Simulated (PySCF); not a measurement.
**Two runs on CHF3O**

System: CHF3O, SMILES OC(F)(F)F.
Method of the first run: GIAO wB97X-D/pcSseg-2 NMR shielding, non-relativistic, IEF-PCM chloroform (PySCF 2.14.0).

The geometry comes from this level: PBE0-D3(BJ)/def2-TZVP. Text and figures count atoms from 1; the logs count them from 0 in places.

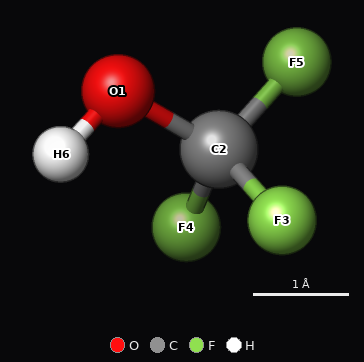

Fig. 1: The input geometry (ball-and-stick view, seen at a tilt; atoms are numbered from 1 in the order of the input). Bond lengths as drawn: C–F 1.32 to 1.34 Å, C–O 1.34 Å and H–O 0.96 Å.

## Input, the first run
```
{"job": {"kind": "nmr", "xc": "wB97X-D", "basis": "pcSseg-2", "pop": false, "solvent": "chloroform"}, "charge": 0, "multiplicity": 1}
O     -0.411022     1.002423     0.017456
C      0.246542    -0.160275    -0.095860
F      0.491249    -0.722952     1.095776
F     -0.438276    -1.064028    -0.809667
F      1.398316     0.066609    -0.698015
H     -1.253914     0.845735     0.457258
```

The first line tells a small driver script what to run in PySCF; the rest is the geometry in Å.

Command:
```bash
OMP_NUM_THREADS=1 python <driver script> task.json out
```

Hardware: 1 CPU thread, shared host.

## Output (the first run)
```
coarse grid: 6056 points
cycle   1  E = -413.3459636669  dE =  9.897e-01  |g| = 1.133e+00  |ddm| = 1.614e+00
cycle   2  E = -413.3251464432  dE =  2.082e-02  |g| = 1.282e+00  |ddm| = 8.713e-01
cycle   3  E = -413.5557463268  dE = -2.306e-01  |g| = 3.940e-02  |ddm| = 4.380e-01
cycle   4  E = -413.5559734252  dE = -2.271e-04  |g| = 1.653e-02  |ddm| = 2.495e-02
cycle   5  E = -413.5560077032  dE = -3.428e-05  |g| = 7.883e-03  |ddm| = 1.028e-02
cycle   6  E = -413.5560167908  dE = -9.088e-06  |g| = 1.311e-03  |ddm| = 3.435e-03
final grid: 62600 points
cycle   7  E = -413.5487346910  dE = -1.454e-04  |g| = 1.223e-02  |ddm| = 3.290e-02
cycle   8  E = -413.5487324485  dE =  2.242e-06  |g| = 1.295e-02  |ddm| = 8.091e-03
cycle   9  E = -413.5487539556  dE = -2.151e-05  |g| = 7.977e-04  |ddm| = 4.111e-03
cycle  10  E = -413.5487540586  dE = -1.030e-07  |g| = 2.526e-04  |ddm| = 4.650e-04
cycle  11  E = -413.5487540701  dE = -1.144e-08  |g| = 5.282e-05  |ddm| = 1.598e-04
cycle  12  E = -413.5487540705  dE = -4.164e-10  |g| = 2.443e-05  |ddm| = 3.569e-05
converged SCF energy = -413.5487540705

GIAO shielding tensors (ppm)
atom      isotropic    diamagn.    paramagn.     s11        s22        s33       span
  0 O      216.987     385.748    -168.760    174.537    192.501    283.924    109.387
  1 C       50.828     237.962    -187.134     42.594     51.270     58.620     16.026
  2 F      239.504     469.528    -230.024    165.500    195.609    357.402    191.903
  3 F      239.698     469.495    -229.796    165.824    196.041    357.230    191.406
  4 F      258.295     467.461    -209.166    193.684    225.062    356.140    162.456
  5 H       27.242      29.551      -2.308     20.469     22.932     38.325     17.856
```

The input of the second run differs as follows (lines with − go, lines with + come):
```diff
-"xc": "wB97X-D"
+"xc": "WP04"
```

How does the second run compare with the first run?

The total energies belong to different methods, so their difference says nothing on which is more stable or more accurate. The HOMO goes from −12.41 to −11.62 eV. The LUMO goes from 2.71 to −0.63 eV. The dipole moment goes from 2.28 to 2.32 D. Of all shieldings, the largest change is that of C2, by −16.4 ppm. The functional changes from wB97X-D to WP04. Exact exchange removes part of the self-interaction error of semilocal functionals, which pushes filled and empty levels apart. The SCF takes 13 iterations against 12.

## Output (the second run)
```
coarse grid: 6056 points
cycle   1  E = -420.6310023833  dE =  1.020e+00  |g| = 1.551e+00  |ddm| = 1.627e+00
cycle   2  E = -420.1124446215  dE =  5.186e-01  |g| = 2.431e+00  |ddm| = 1.408e+00
cycle   3  E = -420.9687264419  dE = -8.563e-01  |g| = 1.204e-01  |ddm| = 9.434e-01
cycle   4  E = -420.9710553656  dE = -2.329e-03  |g| = 5.019e-02  |ddm| = 8.865e-02
cycle   5  E = -420.9714927981  dE = -4.374e-04  |g| = 1.046e-02  |ddm| = 2.633e-02
cycle   6  E = -420.9715053045  dE = -1.251e-05  |g| = 4.232e-03  |ddm| = 4.700e-03
cycle   7  E = -420.9715076788  dE = -2.374e-06  |g| = 3.579e-04  |ddm| = 1.471e-03
final grid: 62600 points
cycle   8  E = -420.9573884065  dE = -1.183e-04  |g| = 5.632e-03  |ddm| = 2.757e-02
cycle   9  E = -420.9573825395  dE =  5.867e-06  |g| = 8.559e-03  |ddm| = 4.816e-03
cycle  10  E = -420.9573927688  dE = -1.023e-05  |g| = 3.410e-04  |ddm| = 2.955e-03
cycle  11  E = -420.9573927728  dE = -4.030e-09  |g| = 2.799e-04  |ddm| = 2.318e-04
cycle  12  E = -420.9573927847  dE = -1.192e-08  |g| = 5.150e-05  |ddm| = 1.217e-04
cycle  13  E = -420.9573927851  dE = -3.716e-10  |g| = 5.773e-06  |ddm| = 1.947e-05
converged SCF energy = -420.9573927851

GIAO shielding tensors (ppm)
atom      isotropic    diamagn.    paramagn.     s11        s22        s33       span
  0 O      204.376     386.871    -182.495    158.133    178.774    276.221    118.089
  1 C       34.470     237.900    -203.430     24.674     34.773     43.962     19.289
  2 F      234.439     472.916    -238.477    154.488    186.478    362.352    207.864
  3 F      234.638     472.880    -238.242    154.808    186.939    362.168    207.360
  4 F      252.900     470.775    -217.875    182.762    215.603    360.336    177.574
  5 H       27.079      29.311      -2.233     20.484     22.967     37.785     17.301
```

## The two runs side by side

```csv
quantity,the first run,the second run
outcome,converged,converged
total energy (hartree),−413.548754,−420.957393
HOMO (eV),−12.41,−11.62
LUMO (eV),2.71,−0.63
dipole moment (D),2.28,2.32
shielding of O1 (ppm),217.0,204.4
shielding of C2 (ppm),50.8,34.5
shielding of F3 (ppm),239.5,234.4
shielding of F4 (ppm),239.7,234.6
shielding of F5 (ppm),258.3,252.9
shielding of H6 (ppm),27.2,27.1
SCF iterations,12,13
basis functions,194,194
wall time (shared host),23 s,18 s
```

Hardware used for the timed runs behind this: one thread of Arm Neoverse N1. The machines were shared with other jobs.
